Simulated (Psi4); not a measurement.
**CsNa (SMILES [Na][Cs]): PBE0/def2-TZVPPD (core potential)**

What is the energy change on altering one bond length of CsNa at PBE0/def2-TZVPPD (core potential)? 

The results are computed with Psi4 1.11.

2 further runs of the same task are left out: 2 set aside as unsound or not needed.

## (1) The structure to begin with

CsNa: 2 atoms, total charge 0, spin state singlet. SMILES: `[Na][Cs]`. Geometry: relaxed at PBE0-D4/def2-TZVP.

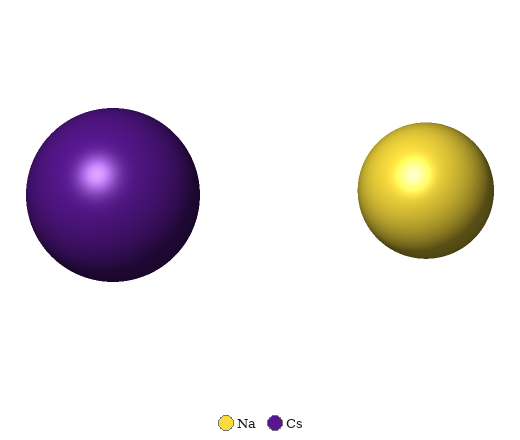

Viewed from a chosen angle; sodium yellow, caesium purple.

## (2) The energy at PBE0/def2-TZVPPD (core potential)

The input, csna.xyz:

```xyz
2
CsNa
Na     0.000000     0.000000    -0.259290
Cs     0.000000     0.000000     3.645610
```

The input, run.py:

```python
import psi4

psi4.set_memory(2200000000)
psi4.set_num_threads(1)
psi4.core.set_output_file('csna.out', False)

with open('csna.xyz') as f:
    atoms = ''.join(f.readlines()[2:])
molecule = psi4.geometry('0 1\n' + atoms + 'symmetry c1\nno_reorient\nno_com')

psi4.set_options({
    'basis': 'def2-TZVPPD',
    'reference': 'rks',
    'puream': True,
    'e_convergence': 1e-09,
    'd_convergence': 1e-08,
    'scf_type': 'pk',
    'dft_radial_points': 99,
    'dft_spherical_points': 590,
})

energy_value, wavefunction = psi4.energy("pbe0", return_wfn=True)
psi4.oeprop(wavefunction, "DIPOLE", "MULLIKEN_CHARGES", "WIBERG_LOWDIN_INDICES", title="PBE0")
print(f'total energy {energy_value:.8f} hartree = {energy_value * 27.211386:.5f} eV')
```

The run is started by

```bash
$ python run.py
```

csna.out:

```text
[...]
    !!!  WARNING: ECP capability is in beta. Please check occupations closely.  !!!
[...]
  Running in c1 symmetry.
[...]
  Nuclear repulsion =   13.416103832705064
[...]
  Multiplicity = 1
[...]
  Nalpha       = 10
  Nbeta        = 10
[...]
    Number of basis functions: 74
[...]
   @RKS iter   1:  -182.30031864734255   -4.16480e-01   2.48988e-03 ADIIS/DIIS
[...]
   @RKS iter  10:  -182.33671698224884   -5.42855e-12   2.64631e-09 DIIS
[...]
    Orbital Energies [Eh]
    ---------------------
    Doubly Occupied:
       1A    -38.545899     2A     -2.226568     3A     -1.138147
       4A     -1.137989     5A     -1.137989     6A     -1.082688
       7A     -0.552896     8A     -0.552896     9A     -0.550526
      10A     -0.109434
[...]
  @RKS Final Energy:  -182.33671698224884
   => Energetics <=
    Nuclear Repulsion Energy =             13.4161038327050637
    One-Electron Energy =                -288.0242622762519886
    Two-Electron Energy =                 105.5307925989621936
    DFT Exchange-Correlation Energy =     -13.2593511376641224
    Empirical Dispersion Energy =           0.0000000000000000
    VV10 Nonlocal Energy =                  0.0000000000000000
    Total Energy =                       -182.3367169822488449
[...]
 Multipole Moments:
 ------------------------------------------------------------------------------------
     Multipole            Electronic (a.u.)      Nuclear  (a.u.)        Total (a.u.)
 ------------------------------------------------------------------------------------
 L = 1.  Multiply by 2.5417464519 to convert [e a0] to [Debye]
 Dipole X            :         -0.0000000            0.0000000           -0.0000000
 Dipole Y            :          0.0000000            0.0000000            0.0000000
 Dipole Z            :        -54.7441056           56.6129822            1.8688766
 Magnitude           :                                                    1.8688766
[...]
  Mulliken Charges: (a.u.)
   Center  Symbol    Alpha    Beta     Spin     Total
       1    NA     5.53608  5.53608  0.00000 -0.07217
       2    CS     4.46392  4.46392  0.00000  0.07217
   Total alpha = 10.00000, Total beta = 10.00000, Total charge = -0.00000
  Wiberg Bond Indices using Orthogonal Lowdin Orbitals:
[...]
```

The script printed:

```text
total energy -182.33671698 hartree = -4961.63479 eV
```

Run time: 11 s. Hardware: 1 thread of Intel Xeon at 2.50GHz (Skylake/Cascade Lake), shared host; peak memory 0.47 GiB.

## (3) The distorted shape: energy and forces at PBE0/def2-TZVPPD (core potential)

The input, run_ase.py:

```python
import numpy as np
from ase.calculators.psi4 import Psi4
from ase import Atoms

a = Atoms(['Na', 'Cs'], positions=[
    [0.000000, 0.000000, -2.211790],
    [0.000000, 0.000000, 3.645610],
])
calc = Psi4(atoms=a, method='pbe0', basis='def2-TZVPPD', memory='2200MB', num_threads=1, charge=0, multiplicity=1, label='calc')
calc.psi4.set_options({'puream': True, 'e_convergence': 1e-09, 'd_convergence': 1e-08, 'scf_type': 'pk', 'dft_radial_points': 99, 'dft_spherical_points': 590})
a.calc = calc

forces = a.get_forces()
print(f'energy: {a.get_potential_energy():.6f} eV')
print('forces / eV A^-1')
print(np.round(forces, 5))
```

The run is started by

```bash
$ python run_ase.py
```

calc.dat:

```text
[...]
    !!!  WARNING: ECP capability is in beta. Please check occupations closely.  !!!
[...]
  Running in c1 symmetry.
[...]
  Nuclear repulsion =    8.943992873344827
[...]
  Multiplicity = 1
[...]
  Nalpha       = 10
  Nbeta        = 10
[...]
    Number of basis functions: 74
[...]
   @RKS iter   1:  -182.29559789570143   -4.43046e-01   1.88431e-03 ADIIS/DIIS
[...]
   @RKS iter  11:  -182.31803854634779   -1.36566e-10   2.80160e-09 DIIS
[...]
    Orbital Energies [Eh]
    ---------------------
    Doubly Occupied:
       1A    -38.562293     2A     -2.242193     3A     -1.153803
       4A     -1.153803     5A     -1.153464     6A     -1.100129
       7A     -0.569659     8A     -0.569659     9A     -0.567428
      10A     -0.099981
[...]
  @RKS Final Energy:  -182.31803854634779
   => Energetics <=
    Nuclear Repulsion Energy =              8.9439928733448273
    One-Electron Energy =                -278.7868164096506689
    Two-Electron Energy =                 100.7565069982504014
    DFT Exchange-Correlation Energy =     -13.2317220082923761
    Empirical Dispersion Energy =           0.0000000000000000
    VV10 Nonlocal Energy =                  0.0000000000000000
    Total Energy =                       -182.3180385463477933
[...]
 Multipole Moments:
 ------------------------------------------------------------------------------------
     Multipole            Electronic (a.u.)      Nuclear  (a.u.)        Total (a.u.)
 ------------------------------------------------------------------------------------
 L = 1.  Multiply by 2.5417464519 to convert [e a0] to [Debye]
 Dipole X            :          0.0000000            0.0000000            0.0000000
 Dipole Y            :          0.0000000            0.0000000            0.0000000
 Dipole Z            :         91.6021235          -89.1112805            2.4908431
 Magnitude           :                                                    2.4908431
[...]
  -Total Gradient:
     Atom            X                  Y                   Z
    ------   -----------------  -----------------  -----------------
       1        0.000000000000    -0.000000000000    -0.005797202632
       2       -0.000000000000     0.000000000000     0.005797732011
[...]
```

Standard output:

```text
energy: -4961.126526 eV
forces / eV A^-1
[[-0.       0.       0.2981 ]
 [ 0.      -0.      -0.29813]]
```

Run time: 15 s. Hardware: 1 thread of Intel Xeon at 2.50GHz (Skylake/Cascade Lake), shared host; peak memory 0.47 GiB.

## (4) Outcome

At PBE0/def2-TZVPPD (core potential):

```
                                                           quantity          value
                                          first shape: total energy  -182.33672 Eh
                                         first shape: dipole moment         4.75 D
                                           first shape: HOMO energy       -2.98 eV
                                           first shape: LUMO energy       -1.21 eV
                                         first shape: HOMO–LUMO gap        1.77 eV
                                      distorted shape: total energy  -182.31804 Eh
                                     distorted shape: dipole moment         6.33 D
                                       distorted shape: HOMO energy       -2.72 eV
                                       distorted shape: LUMO energy       -1.69 eV
                                     distorted shape: HOMO–LUMO gap        1.03 eV
                          distorted shape: largest force on an atom     0.298 eV/Å
energy change with the Na1–Cs2 bond stretched from 3.905 to 5.857 Å       0.508 eV
```

With the Na1–Cs2 bond stretched from 3.905 to 5.857 Å the energy rises by 0.51 eV (49.0 kJ/mol). A restricted reference can't describe the breaking bond well at this length.
